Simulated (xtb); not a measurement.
**Frequency calculation of BSiH4SCl**

System: BSiH4SCl.
Method: GFN1-xTB (xtb 6.7.1).

The geometry was optimised with GFN1-xTB.

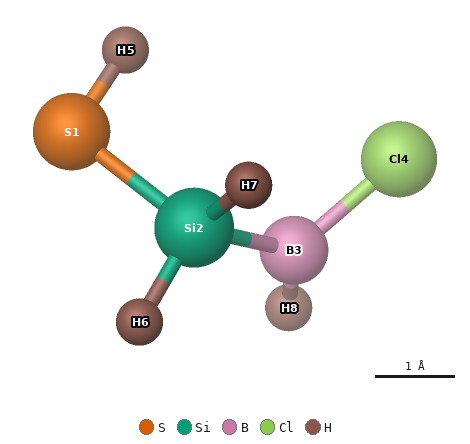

**Figure 1.** The structure as given in the input (ball-and-stick view, seen at a tilt; atoms are numbered from 1 in the order of the input). Bond lengths as drawn: B–Cl 1.77 Å, B–H 1.20 Å, B–Si 1.99 Å, H–S 1.32 Å, H–Si 1.46 Å and S–Si 2.08 Å.

### Key numbers

```csv
quantity,value
outcome,converged
electrons treated,24
total energy,−13.422219 hartree
dispersion energy,−0.003285 hartree
basis functions,42
HOMO,−11.21 eV
LUMO,−8.29 eV
zero-point energy,0.038507 hartree
dipole moment,0.63 D
"wavenumbers, lowest and highest",33 and 2616 cm⁻¹
hardware,"1 thread of Intel Xeon @ 2.70GHz, 189 GiB of memory available, shared host"
wall time,0.66 s
peak memory,0.072 GiB
```

### Input file (geom.xyz)
```
8
start
S     -1.39867000     1.57657500     0.01103300
Si     0.43579900     0.63937900     0.33157800
B      0.19960400    -1.33438500     0.19191600
Cl     0.45499800    -2.02790500    -1.42055200
H     -1.71555600     1.07026700    -1.16744200
H      0.79972100     1.10338300     1.66174800
H      1.46862100     1.09862100    -0.58812400
H     -0.24452600    -2.12593600     0.97984300
```

### File detailed.inp
```
$hess
   sccacc=0.005
$end
```

Run as:
```bash
xtb geom.xyz -c 0 --uhf 0 --hess -I detailed.inp --gfn 1 --parallel 1 > geom.out
```

### The program's output
```
* xtb version 6.7.1
   ID    Z sym.   atoms
    1   16 S      1
    2   14 Si     2
    3    5 B      3
    4   17 Cl     4
    5    1 H      5-8

           -------------------------------------------------
          |                Calculation Setup                |
           -------------------------------------------------

          program call               : xtb geom.xyz -c 0 --uhf 0 --hess -I detailed.inp --gfn 1 --parallel 1
          coordinate file            : geom.xyz
          omp threads                :                     1

           -------------------------------------------------
          |                 G F N 1 - x T B                 |
           -------------------------------------------------

      * Hamiltonian:
        H0-scaling (s, p, d)           1.850000    2.250000    2.000000
        zeta-weighting                 0.000000
      * Dispersion:
        s8                             2.400000
        a1                             0.630000
        a2                             5.000000
        s9                             0.000000
      * Repulsion:
        kExp                           1.500000
        rExp                           1.000000
      * Coulomb:
        alpha                          2.000000
        third order                    atomic
        anisotropic                    false
      * Halogen bond correction:
        rad-scale                      1.300000
        damping                        0.440000

          ...................................................
          :                      SETUP                      :
          :.................................................:
          :  # basis functions                  42          :
          :  # atomic orbitals                  39          :
          :  # shells                           19          :
          :  # electrons                        24          :
          :  # halogen bonds                     1          :
          :  max. iterations                   250          :
          :  Hamiltonian                  GFN1-xTB          :
          :  restarted?                      false          :
          :  GBSA solvation                  false          :
          :  PC potential                    false          :
          :  electronic temp.          300.0000000     K    :
          :  accuracy                    1.0000000          :
          :  -> integral cutoff          0.2500000E+02      :
          :  -> integral neglect         0.1000000E-07      :
          :  -> SCF convergence          0.1000000E-05 Eh   :
          :  -> wf. convergence          0.2000000E-04 e    :
          :  Broyden damping             0.4000000          :
          :  net charge                          0          :
          :  unpaired electrons                  0          :
          ...................................................

 iter      E             dE          RMSdq      gap      omega  full diag
   1    -13.4740564 -0.134741E+02  0.601E+00    3.27       0.0  T
   2    -13.4943222 -0.202658E-01  0.345E+00    3.10       1.0  T
   3    -13.4942388  0.834038E-04  0.969E-01    2.77       1.0  T
   4    -13.4973396 -0.310085E-02  0.259E-01    2.90       1.0  T
   5    -13.4974858 -0.146165E-03  0.616E-02    2.94       1.0  T
   6    -13.4974835  0.224884E-05  0.620E-02    2.91       1.0  T
   7    -13.4975012 -0.176548E-04  0.362E-03    2.93       9.8  T
   8    -13.4975013 -0.714831E-07  0.555E-04    2.93      63.7  T
   9    -13.4975013 -0.373891E-09  0.100E-04    2.93     351.9  T
  10    -13.4975013 -0.875389E-11  0.483E-05    2.93     732.3  T

   *** convergence criteria satisfied after 10 iterations ***

         #    Occupation            Energy/Eh            Energy/eV
      -------------------------------------------------------------
         1        2.0000           -0.9102215             -24.7684
       ...           ...                  ...                  ...
         6        2.0000           -0.5027933             -13.6817
         7        2.0000           -0.4869865             -13.2516
         8        2.0000           -0.4774032             -12.9908
         9        2.0000           -0.4663082             -12.6889
        10        2.0000           -0.4630966             -12.6015
        11        2.0000           -0.4458613             -12.1325
        12        2.0000           -0.4120436             -11.2123 (HOMO)
        13                         -0.3045143              -8.2863 (LUMO)
        14                         -0.1784497              -4.8559
        15                         -0.1725901              -4.6964
        16                         -0.1703955              -4.6367
        17                         -0.1500841              -4.0840
       ...                                ...                  ...
        39                          1.4646015              39.8538
      -------------------------------------------------------------
                  HL-Gap            0.1075293 Eh            2.9260 eV
             Fermi-level           -0.3582789 Eh           -9.7493 eV

 SCC (total)                   0 d,  0 h,  0 min,  0.010 sec
 SCC setup                      ...        0 min,  0.000 sec (  0.920%)
 Dispersion                     ...        0 min,  0.000 sec (  0.352%)
 classical contributions        ...        0 min,  0.000 sec (  0.183%)
 integral evaluation            ...        0 min,  0.002 sec ( 25.717%)
 iterations                     ...        0 min,  0.003 sec ( 28.333%)
 molecular gradient             ...        0 min,  0.004 sec ( 42.207%)
 printout                       ...        0 min,  0.000 sec (  2.216%)

         :::::::::::::::::::::::::::::::::::::::::::::::::::::
         ::                     SUMMARY                     ::
         :::::::::::::::::::::::::::::::::::::::::::::::::::::
         :: total energy             -13.422219464020 Eh    ::
         :: gradient norm              0.000025568369 Eh/a0 ::
         :: HOMO-LUMO gap              2.926019958085 eV    ::
         ::.................................................::
         :: SCC energy               -13.497501255779 Eh    ::
         :: -> electrostatic           0.008182368065 Eh    ::
         :: repulsion energy           0.078567005937 Eh    ::
         :: dispersion energy         -0.003285214179 Eh    ::
         :: halogen bond corr.         0.000000000000 Eh    ::
         :: add. restraining           0.000000000000 Eh    ::
         :: total charge              -0.000000000000 e     ::
         :::::::::::::::::::::::::::::::::::::::::::::::::::::

           -------------------------------------------------
          |                Numerical Hessian                |
           -------------------------------------------------
step length          :   0.00500
SCC accuracy         :   0.00500
Hessian scale factor :   1.00000
frozen atoms in %    :   0.00000    0
RMS gradient         :   0.00003
estimated CPU  time      0.01 min

writing file <hessian>.

 projected vibrational frequencies (cm⁻¹)
eigval :       -0.00    -0.00    -0.00    -0.00     0.00     0.00
eigval :       33.22   106.36   141.80   208.73   431.36   521.64
eigval :      582.25   593.89   651.71   707.70   759.74   825.83
eigval :      865.78  1059.99  2174.62  2192.99  2428.72  2616.20
           -------------------------------------------------
          |                Property Printout                |
           -------------------------------------------------

    * Orbital Energies and Occupations

         #    Occupation            Energy/Eh            Energy/eV
      -------------------------------------------------------------
         1        2.0000           -0.9102214             -24.7684
         2        2.0000           -0.8730484             -23.7569
         3        2.0000           -0.6252256             -17.0133
         4        2.0000           -0.5690846             -15.4856
         5        2.0000           -0.5441749             -14.8078
         6        2.0000           -0.5027930             -13.6817
         7        2.0000           -0.4869863             -13.2516
         8        2.0000           -0.4774029             -12.9908
         9        2.0000           -0.4663081             -12.6889
        10        2.0000           -0.4630966             -12.6015
        11        2.0000           -0.4458611             -12.1325
        12        2.0000           -0.4120432             -11.2123 (HOMO)
        13                         -0.3045136              -8.2862 (LUMO)
        14                         -0.1784494              -4.8559
        15                         -0.1725898              -4.6964
        16                         -0.1703953              -4.6367
        17                         -0.1500839              -4.0840
        18                         -0.1171220              -3.1871
        19                         -0.0967470              -2.6326
        20                         -0.0717841              -1.9533
        21                         -0.0610302              -1.6607
        22                         -0.0586902              -1.5970
        23                         -0.0553624              -1.5065
       ...                                ...                  ...
        39                          1.4646016              39.8538
      -------------------------------------------------------------
                  HL-Gap            0.1075296 Eh            2.9260 eV
             Fermi-level           -0.3582784 Eh           -9.7493 eV

  Mulliken/CM5 charges         n(s)   n(p)   n(d)
     1S    -0.17025 -0.21193   1.879  4.300 -0.008
     2Si    0.17975 -0.00553   1.266  1.876  0.679
     3B     0.21177  0.01673   1.071  1.718  0.000
     4Cl   -0.16330 -0.09477   1.933  5.243 -0.012
     5H     0.16567  0.23898   0.834  0.000  0.000
     6H    -0.07029  0.01863   1.070  0.000  0.000
     7H    -0.07419  0.01411   1.074  0.000  0.000
     8H    -0.07916  0.02379   1.079  0.000  0.000

Wiberg/Mayer (AO) data.
largest (>0.10) Wiberg bond orders for each atom

 ---------------------------------------------------------------------------
     #   Z sym  total        # sym  WBO       # sym  WBO       # sym  WBO
 ---------------------------------------------------------------------------
     1  16 S    2.402 --     2 Si   1.400     5 H    0.909
     2  14 Si   4.428 --     1 S    1.400     3 B    0.976     6 H    0.931
                             7 H    0.928
     3   5 B    3.143 --     4 Cl   1.128     2 Si   0.976     8 H    0.939
     4  17 Cl   1.256 --     3 B    1.128
     5   1 H    0.977 --     1 S    0.909
     6   1 H    0.989 --     2 Si   0.931
     7   1 H    0.990 --     2 Si   0.928
     8   1 H    1.001 --     3 B    0.939
 ---------------------------------------------------------------------------

Topologies differ in total number of bonds
Writing topology from bond orders to xtbtopo.mol

 dipole moment from electron density (au)
     X       Y       Z
  -0.2042  -0.0534  -0.1281  total (Debye):    0.628

           -------------------------------------------------
          |               Frequency Printout                |
           -------------------------------------------------
 projected vibrational frequencies (cm⁻¹)
eigval :       -0.00    -0.00    -0.00    -0.00     0.00     0.00
eigval :       33.22   106.36   141.80   208.73   431.36   521.64
eigval :      582.25   593.89   651.71   707.70   759.74   825.83
eigval :      865.78  1059.99  2174.62  2192.99  2428.72  2616.20
 reduced masses (amu)
   1: 27.02   2: 30.89   3: 30.68   4: 29.98   5: 28.55   6: 23.43   7: 28.29   8: 19.62
   9: 14.23  10:  4.47  11:  7.00  12:  5.03  13:  8.12  14: 24.64  15: 14.11  16:  4.20
  17:  3.73  18: 14.21  19:  2.11  20:  3.63  21:  1.88  22:  1.78  23:  1.80  24:  1.94
 IR intensities (km·mol⁻¹)
   1:  0.10   2:  0.02   3:  0.07   4:  0.01   5:  0.00   6:  0.09   7:  1.70   8: 14.43
   9:  3.05  10: 34.75  11: 77.84  12: 43.12  13: 64.64  14: 59.83  15: 34.51  16: 27.22
  17:487.47  18: 48.01  19:303.43  20: 56.05  21:309.56  22:234.81  23:200.35  24:134.34
Molecule has no symmetry elements
It seems to be the C1 point group
 Raman intensities (Ä⁴*amu⁻¹)
   1:  0.00   2:  0.00   3:  0.00   4:  0.00   5:  0.00   6:  0.00   7:  0.00   8:  0.00
   9:  0.00  10:  0.00  11:  0.00  12:  0.00  13:  0.00  14:  0.00  15:  0.00  16:  0.00
  17:  0.00  18:  0.00  19:  0.00  20:  0.00  21:  0.00  22:  0.00  23:  0.00  24:  0.00
 output can be read by thermo (or use thermo option).
 writing <g98.out> molden fake output.
 recommended (thermochemical) frequency scaling factor: 1.0
           -------------------------------------------------
          |             Thermodynamic Functions             |
           -------------------------------------------------

c1  symmetry found (for desy threshold:  0.10E+00) used in thermo

          ...................................................
          :                      SETUP                      :
          :.................................................:
          :  # frequencies                          18      :
          :  # imaginary freq.                       0      :
          :  linear?                             false      :
          :  only rotor calc.                    false      :
          :  symmetry                               c1      :
          :  rotational number                       1      :
          :  scaling factor                  1.0000000      :
          :  rotor cutoff                   50.0000000 cm⁻¹ :
          :  imag. cutoff                  -20.0000000 cm⁻¹ :
          :.................................................:

    mode    ω/cm⁻¹     T·S(HO)/kcal·mol⁻¹    T·S(FR)/kcal·mol⁻¹   T·S(vib)
   ------------------------------------------------------------------------
       1     33.22    -1.67779 ( 16.30%)    -1.17715 ( 83.70%)    -1.25877
       2    106.36    -0.99411 ( 95.34%)    -0.83277 (  4.66%)    -0.98660
       3    141.80    -0.82867 ( 98.48%)    -0.74761 (  1.52%)    -0.82744
       4    208.73    -0.61261 ( 99.67%)    -0.63312 (  0.33%)    -0.61268
   ------------------------------------------------------------------------

   temp. (K)  partition function   enthalpy   heat capacity  entropy
                                   cal/mol     cal/K/mol   cal/K/mol   J/K/mol
 298.15  VIB   86.5                 2583.227     15.443     16.094
         ROT  0.236E+06              888.752      2.981     27.570
         INT  0.205E+08             3471.979     18.424     43.665
         TR   0.112E+28             1481.254      4.968     39.996
         TOT                        4953.2334    23.3917    83.6609   350.0374

       T/K    H(0)-H(T)+PV         H(T)/Eh          T*S/Eh         G(T)/Eh
   ------------------------------------------------------------------------
    298.15    0.789348E-02    0.464003E-01    0.397500E-01    0.665027E-02
   ------------------------------------------------------------------------

         :::::::::::::::::::::::::::::::::::::::::::::::::::::
         ::                  THERMODYNAMIC                  ::
         :::::::::::::::::::::::::::::::::::::::::::::::::::::
         :: total free energy         -13.415569191202 Eh   ::
         ::.................................................::
         :: total energy              -13.422219464029 Eh   ::
         :: zero point energy           0.038506808861 Eh   ::
         :: G(RRHO) w/o ZPVE           -0.031856536033 Eh   ::
         :: G(RRHO) contrib.            0.006650272828 Eh   ::
         :::::::::::::::::::::::::::::::::::::::::::::::::::::

           -------------------------------------------------
          | TOTAL ENERGY              -13.422219464029 Eh   |
          | TOTAL ENTHALPY            -13.375819175334 Eh   |
          | TOTAL FREE ENERGY         -13.415569191202 Eh   |
          | GRADIENT NORM               0.000025556358 Eh/α |
          | HOMO-LUMO GAP               2.926029395676 eV   |
           -------------------------------------------------

------------------------------------------------------------------------
------------------------------------------------------------------------
 total:
 *  cpu-time:     0 d,  0 h,  0 min,  0.630 sec
 * ratio c/w:     0.996 speedup
 SCF:
 *  cpu-time:     0 d,  0 h,  0 min,  0.010 sec
 * ratio c/w:     0.981 speedup
 analytical hessian:
 *  cpu-time:     0 d,  0 h,  0 min,  0.610 sec
 * ratio c/w:     0.996 speedup
```

### File vibspectrum
```
$vibrational spectrum
#  mode     symmetry     wave number   IR intensity    selection rules
#                         cm**(-1)      (km*mol⁻¹)        IR
     1                      -0.00         0.00000          -
     2                      -0.00         0.00000          -
     3                      -0.00         0.00000          -
     4                      -0.00         0.00000          -
     5                       0.00         0.00000          -
     6                       0.00         0.00000          -
     7        a             33.22         1.69801         YES
     8        a            106.36        14.42917         YES
     9        a            141.80         3.05459         YES
    10        a            208.73        34.75367         YES
    11        a            431.36        77.84353         YES
    12        a            521.64        43.12445         YES
    13        a            582.25        64.63541         YES
    14        a            593.89        59.82894         YES
    15        a            651.71        34.50548         YES
    16        a            707.70        27.21536         YES
    17        a            759.74       487.47006         YES
    18        a            825.83        48.00582         YES
    19        a            865.78       303.42889         YES
    20        a           1059.99        56.05410         YES
    21        a           2174.62       309.55868         YES
    22        a           2192.99       234.80948         YES
    23        a           2428.72       200.35250         YES
    24        a           2616.20       134.33713         YES
$end
```

### Standard error
```
normal termination of xtb
```

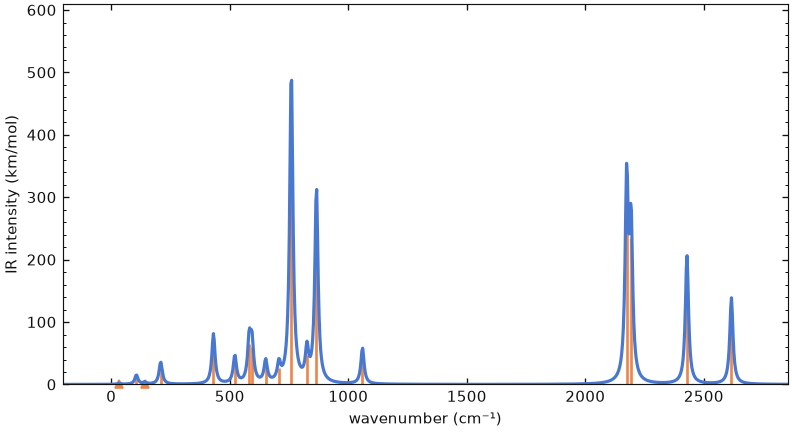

**Figure 2.** Harmonic infrared spectrum, unscaled: sticks (degenerate modes added up, dark ones marked on the axis) with a Lorentzian envelope of 16 cm⁻¹ full width, scaled to the tallest stick. 18 modes from 33 to 2616 cm⁻¹, none imaginary. The strongest line is at 760 cm⁻¹ (487 km/mol).

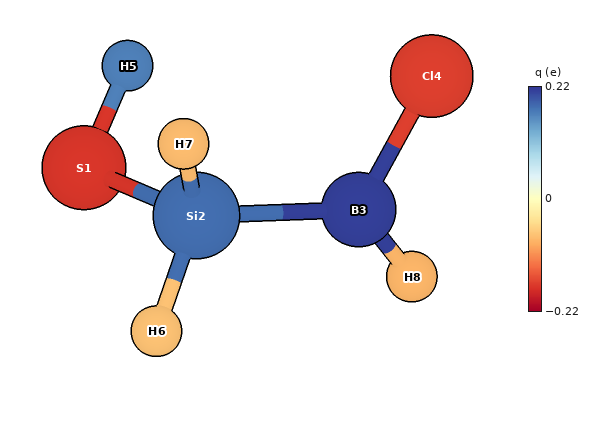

**Figure 3.** Mulliken charges, as the colour of each atom (ball-and-stick view, seen at a tilt; atoms are numbered from 1 in the order of the input). By element: S −0.17, Si +0.18, B +0.21, Cl −0.16 and H −0.08 to +0.17 e.
